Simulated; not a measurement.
**Geometry relaxation of HfN₂H₅Cl₂F (part 1 of 2)**

- system: HfN₂H₅Cl₂F
- method: RKS LDA/def2-SVP

The input holds or restrains some coordinates. It belongs to a series of runs on one base structure; here: pulled along the bonds that form and break, towards end B. Figures and captions count atoms from 1; the log counts them from 0 in places.

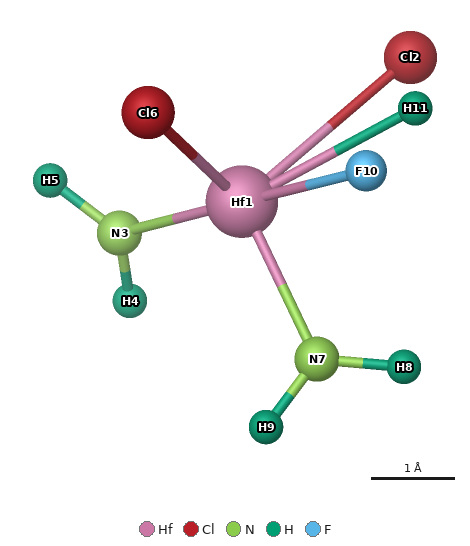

Fig. 1: The starting structure (ball-and-stick view, seen at a tilt; atoms are numbered from 1 in the order of the input). Sticks mark near contacts. Bond lengths as drawn: Cl–Hf 2.52 to 2.87 Å, F–Hf 2.28 Å, Hf–N 2.21 Å, H–Hf 2.49 Å and H–N 1.06 Å.

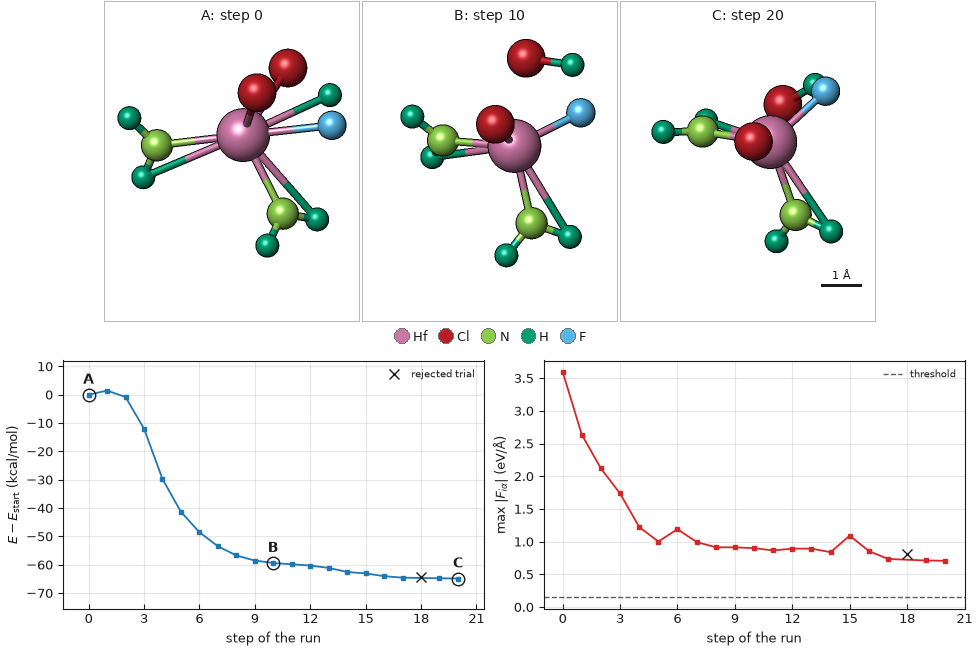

Fig. 2: Frames of the restrained relaxation (ball-and-stick view, seen on its broad side) above the curves, on which the letters mark them (the first geometry is step 0 here and step 1 in the log).

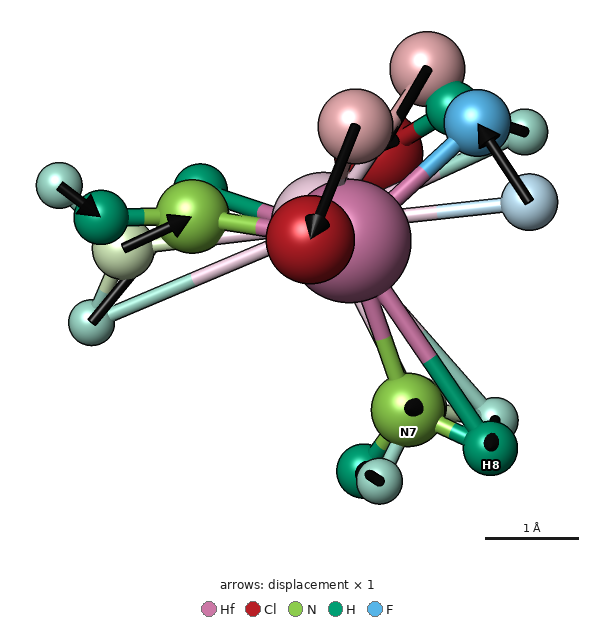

Fig. 3: Start (faint) and end (solid) with the displacements as black arrows, at true length (ball-and-stick view, seen on its broad side). The two geometries are laid on each other by the best rigid fit. The largest move after the best rigid fit is that of H4, 1.86 Å. By element the largest moves are H 1.86 Å, Cl 1.56 Å, F 1.04 Å, Hf 0.85 Å, N 0.83 Å. Among the contacts that change: Hf1–Cl2 2.870 → 3.719 Å, Hf1–H11 2.495 → 3.197 Å, Cl2–H11 1.837 → 1.342 Å, Hf1–F10 2.280 → 1.960 Å. New bonds form: Cl2–H11 (1.84 → 1.34 Å). Bonds break: Hf1–Cl2 (2.87 → 3.72 Å). Among the angles that change: N3–Hf1–F10 178.9° → 112.0°, H4–Hf1–F10 161.6° → 95.1°, Cl6–Hf1–F10 69.8° → 113.2°. After 20 geometry steps the energy has fallen by 64.8 kcal/mol. Largest force component: 3.6 eV/Å at the start, 0.71 eV/Å at the end. The line search rejected the trial step at point 18 (counted from 0) and went back. (Atoms are counted from 1 in the order of the input.)

These pictures come from the run below.

### Input file
```yaml
crystal:
  periodic: [false, false, false]
  atoms:
    - { symbol: Hf, position_ang: [0.0, 0.0, 0.0] }
    - { symbol: Cl, position_ang: [0.0, 0.0, 2.87] }
    - { symbol: "N", position_ang: [2.084, 0.0, -0.7359] }
    - { symbol: H, position_ang: [2.5823, -0.918, -0.9166] }
    - { symbol: H, position_ang: [2.5853, 0.918, -0.9082] }
    - { symbol: Cl, position_ang: [-1.1869, 2.0563, -0.8392] }
    - { symbol: "N", position_ang: [-1.0409, -1.8034, -0.7359] }
    - { symbol: H, position_ang: [-1.5759, -2.4197, -0.0595] }
    - { symbol: H, position_ang: [-1.0055, -2.0526, -1.7656] }
    - { symbol: F, position_ang: [-2.1637, 0.0069, 0.7189] }
    - { symbol: H, position_ang: [-1.5793, 0.005, 1.9315] }
basis:
  gaussian: { orbitals: def2-SVP }
hamiltonian:
  xc: lda
relax:
  f_tol: 0.15
  max_steps: 25
  restrain:
    - { distance: [0, 9], at: 1.98, k: 30.0 }
    - { distance: [10, 1], at: 1.37, k: 30.0 }
    - { distance: [0, 1], at: 3.72, k: 30.0 }
    - { distance: [10, 9], at: 2.12, k: 30.0 }
```

Launch command:
```bash
dft run input.yaml --threads 4 --pin off --max-ram 5120MiB --backend cpu --events-out ev --progress --plain --runs-dir out
```

### Log
```
The last accepted step is kept in [file] (removed where the run ends without a failure and the disk answers)
Engine: dft, aarch64-unknown-linux-gnu
Functional definition: SPW92
  exchange = slater_x
  correlation = pw_c
1486 factors; their error is unknown
mean field evaluation 1: about -31975.4350 eV, gradient 9.8e1 eV
mean field evaluation 2: about -31696.1128 eV, gradient 2.8e2 eV
mean field evaluation 4: about -31992.9373 eV, gradient 3.5e1 eV
mean field evaluation 8: about -31995.9601 eV, gradient 5.3e-1 eV
mean field evaluation 16: about -31995.8508 eV, gradient 6.4e-3 eV
mean field -31995.85078908 eV, -1175.8258289319 hartree, gradient 1.6e-5 eV, S^2 0.000000; 0 other end points of the search recorded, 0 dependent functions left out
the calculation of the forces begins
reference -31995.85086944 eV, -1175.8258318851 hartree; 37, 37 occupied and 98, 98 virtual orbitals, 1486 factors
relax step   1: F+E_penalty+E_count = -31995.85078908 eV  Δ(F+E_penalty+E_count) = +0.000e0 eV  max|allowed force component| = 3.598e0 eV/Å  E_restraint = 24.44491691 eV  max|allowed force component, restraints' pulls added| = 2.631e1 eV/Å  Δτ_max = 0.0000 Å  (33 SCF iters, accepted)
  distance Hf 0 - F 9 = 2.2800 Å
  distance H 10 - Cl 1 = 1.8371 Å
  distance Hf 0 - Cl 1 = 2.8700 Å
  distance H 10 - F 9 = 1.3461 Å
these checks for a lower state are left out or cut short: starts, cluster_reference, orbital_swaps, neighbouring_geometries, increment
1486 factors; their error is unknown
mean field evaluation 32: about -31995.7870 eV, gradient 2.3e-5 eV
mean field -31995.78700742 eV, -1175.8234849992 hartree, gradient 2.3e-5 eV, S^2 0.000000; 0 other end points of the search recorded, 0 dependent functions left out
[... from here on the field's lines of each further geometry are left out, up to the last ...]
relax step   2: F+E_penalty+E_count = -31995.78700742 eV  Δ(F+E_penalty+E_count) = +6.378e-2 eV  max|allowed force component| = 2.637e0 eV/Å  E_restraint = 10.37482798 eV  max|allowed force component, restraints' pulls added| = 1.851e1 eV/Å  Δτ_max = 0.1950 Å  (44 SCF iters, accepted)
relax step   3: F+E_penalty+E_count = -31995.88618593 eV  Δ(F+E_penalty+E_count) = -9.918e-2 eV  max|allowed force component| = 2.120e0 eV/Å  E_restraint = 2.95130319 eV  max|allowed force component, restraints' pulls added| = 8.882e0 eV/Å  Δτ_max = 0.1917 Å  (38 SCF iters, accepted)
relax step   4: F+E_penalty+E_count = -31996.37029591 eV  Δ(F+E_penalty+E_count) = -4.841e-1 eV  max|allowed force component| = 1.737e0 eV/Å  E_restraint = 0.19099755 eV  max|allowed force component, restraints' pulls added| = 2.525e0 eV/Å  Δτ_max = 0.1943 Å  (36 SCF iters, accepted)
relax step   5: F+E_penalty+E_count = -31997.14036355 eV  Δ(F+E_penalty+E_count) = -7.701e-1 eV  max|allowed force component| = 1.225e0 eV/Å  E_restraint = 0.03393109 eV  max|allowed force component, restraints' pulls added| = 7.654e-1 eV/Å  Δτ_max = 0.1949 Å  (35 SCF iters, accepted)
relax step   6: F+E_penalty+E_count = -31997.64273418 eV  Δ(F+E_penalty+E_count) = -5.024e-1 eV  max|allowed force component| = 1.002e0 eV/Å  E_restraint = 0.01438673 eV  max|allowed force component, restraints' pulls added| = 9.730e-1 eV/Å  Δτ_max = 0.1965 Å  (35 SCF iters, accepted)
relax step   7: F+E_penalty+E_count = -31997.95424637 eV  Δ(F+E_penalty+E_count) = -3.115e-1 eV  max|allowed force component| = 1.192e0 eV/Å  E_restraint = 0.00788494 eV  max|allowed force component, restraints' pulls added| = 1.037e0 eV/Å  Δτ_max = 0.1949 Å  (35 SCF iters, accepted)
relax step   8: F+E_penalty+E_count = -31998.16967667 eV  Δ(F+E_penalty+E_count) = -2.154e-1 eV  max|allowed force component| = 9.954e-1 eV/Å  E_restraint = 0.01162218 eV  max|allowed force component, restraints' pulls added| = 6.914e-1 eV/Å  Δτ_max = 0.1944 Å  (36 SCF iters, accepted)
relax step   9: F+E_penalty+E_count = -31998.30975705 eV  Δ(F+E_penalty+E_count) = -1.401e-1 eV  max|allowed force component| = 9.151e-1 eV/Å  E_restraint = 0.01507207 eV  max|allowed force component, restraints' pulls added| = 4.237e-1 eV/Å  Δτ_max = 0.1997 Å  (36 SCF iters, accepted)
relax step  10: F+E_penalty+E_count = -31998.38791155 eV  Δ(F+E_penalty+E_count) = -7.815e-2 eV  max|allowed force component| = 9.134e-1 eV/Å  E_restraint = 0.01700979 eV  max|allowed force component, restraints' pulls added| = 2.306e-1 eV/Å  Δτ_max = 0.1999 Å  (35 SCF iters, accepted)
relax step  11: F+E_penalty+E_count = -31998.42533883 eV  Δ(F+E_penalty+E_count) = -3.743e-2 eV  max|allowed force component| = 9.019e-1 eV/Å  E_restraint = 0.01891480 eV  max|allowed force component, restraints' pulls added| = 1.140e-1 eV/Å  Δτ_max = 0.1997 Å  (28 SCF iters, accepted)
relax step  12: F+E_penalty+E_count = -31998.44480778 eV  Δ(F+E_penalty+E_count) = -1.947e-2 eV  max|allowed force component| = 8.668e-1 eV/Å  E_restraint = 0.02086581 eV  max|allowed force component, restraints' pulls added| = 4.869e-1 eV/Å  Δτ_max = 0.1975 Å  (29 SCF iters, accepted)
relax step  13: F+E_penalty+E_count = -31998.46431686 eV  Δ(F+E_penalty+E_count) = -1.951e-2 eV  max|allowed force component| = 8.939e-1 eV/Å  E_restraint = 0.02004382 eV  max|allowed force component, restraints' pulls added| = 6.406e-1 eV/Å  Δτ_max = 0.1985 Å  (27 SCF iters, accepted)
relax step  14: F+E_penalty+E_count = -31998.50015865 eV  Δ(F+E_penalty+E_count) = -3.584e-2 eV  max|allowed force component| = 8.943e-1 eV/Å  E_restraint = 0.01928797 eV  max|allowed force component, restraints' pulls added| = 6.462e-1 eV/Å  Δτ_max = 0.1949 Å  (35 SCF iters, accepted)
relax step  15: F+E_penalty+E_count = -31998.56267680 eV  Δ(F+E_penalty+E_count) = -6.252e-2 eV  max|allowed force component| = 8.399e-1 eV/Å  E_restraint = 0.01952791 eV  max|allowed force component, restraints' pulls added| = 2.094e-1 eV/Å  Δτ_max = 0.1997 Å  (35 SCF iters, accepted)
relax step  16: F+E_penalty+E_count = -31998.58458334 eV  Δ(F+E_penalty+E_count) = -2.191e-2 eV  max|allowed force component| = 1.093e0 eV/Å  E_restraint = 0.00956329 eV  max|allowed force component, restraints' pulls added| = 7.844e-1 eV/Å  Δτ_max = 0.1943 Å  (35 SCF iters, accepted)
relax step  17: F+E_penalty+E_count = -31998.62668279 eV  Δ(F+E_penalty+E_count) = -4.210e-2 eV  max|allowed force component| = 8.581e-1 eV/Å  E_restraint = 0.01653867 eV  max|allowed force component, restraints' pulls added| = 2.356e-1 eV/Å  Δτ_max = 0.1997 Å  (35 SCF iters, accepted)
relax step  18: F+E_penalty+E_count = -31998.64968092 eV  Δ(F+E_penalty+E_count) = -2.300e-2 eV  max|allowed force component| = 7.361e-1 eV/Å  E_restraint = 0.01833844 eV  max|allowed force component, restraints' pulls added| = 1.349e-1 eV/Å  Δτ_max = 0.1996 Å  (36 SCF iters, accepted)
relax step  19: F+E_penalty+E_count = -31998.64196522 eV  Δ(F+E_penalty+E_count) = +7.716e-3 eV  max|allowed force component| = 8.104e-1 eV/Å  E_restraint = 0.01698624 eV  max|allowed force component, restraints' pulls added| = 5.958e-1 eV/Å  Δτ_max = 0.1780 Å  (36 SCF iters, rejected (line search))
relax step  20: F+E_penalty+E_count = -31998.65940764 eV  Δ(F+E_penalty+E_count) = -9.727e-3 eV  max|allowed force component| = 7.128e-1 eV/Å  E_restraint = 0.02261808 eV  max|allowed force component, restraints' pulls added| = 2.067e-1 eV/Å  Δτ_max = 0.0880 Å  (29 SCF iters, accepted)
the calculation of the forces begins
reference -31998.66267429 eV, -1175.9291638076 hartree; 37, 37 occupied and 98, 98 virtual orbitals, 1486 factors
```

Run time: the LDA/def2-SVP relaxation behind this (11 atoms in its input) took 48 s of wall time on 4 threads of Arm Neoverse N1, with a peak memory of 0.2 GiB. The host was shared, so the time is rough. The program was a development build.
